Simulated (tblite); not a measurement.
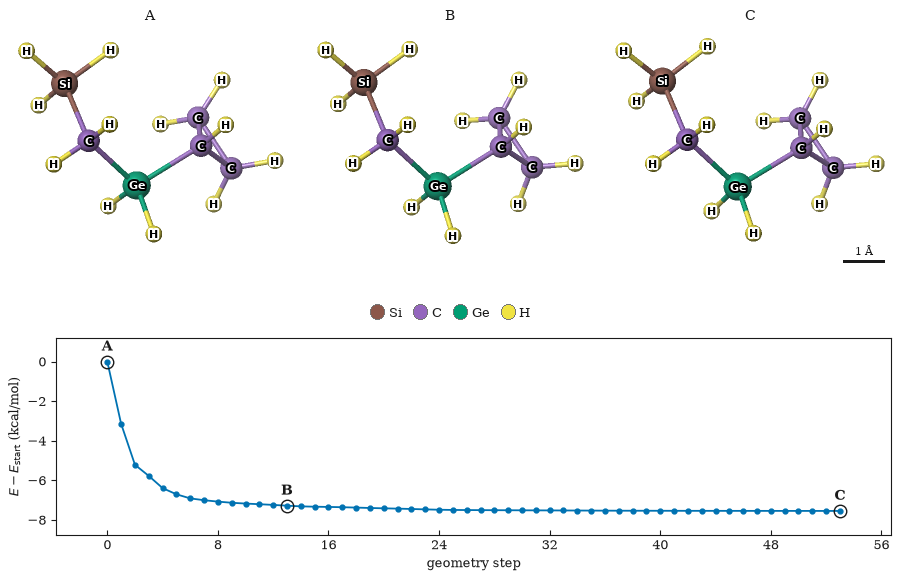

Frames of a relaxation of C₄H₁₂GeSi, marked on the history of the run. Style: ball-and-stick. Shown at a tilt.

Method: tblite 0.8.0, GFN2-xTB geometry optimisation, gas phase. 

Describe the path.

Answer. After 53 geometry steps the energy has fallen by 7.54 kcal/mol. The atom that moves furthest after the best rigid fit is an H atom (0.19 Å). Largest moves by element: H 0.19 Å, C 0.09 Å, Si 0.08 Å, Ge 0.06 Å. Near-neighbour distances that change, for instance: Ge–H 1.554 → 1.509 Å, C–Ge 1.929 → 1.973 Å, C–C 1.527 → 1.490 Å, C–H 1.115 → 1.080 Å. Among the angles between lasting bonds that change: H–C–H 123.1° → 113.6°, Ge–C–H 122.1° → 115.3°, Ge–C–C 114.5° → 120.3°. Cost: 0.32 s on 1 thread of Arm Neoverse V2 (shared host). From step 0 to 13: H atoms move most (0.11 Å), energy −7.28 kcal/mol. From step 13 to 53: H atoms move most (0.11 Å), energy −0.26 kcal/mol.
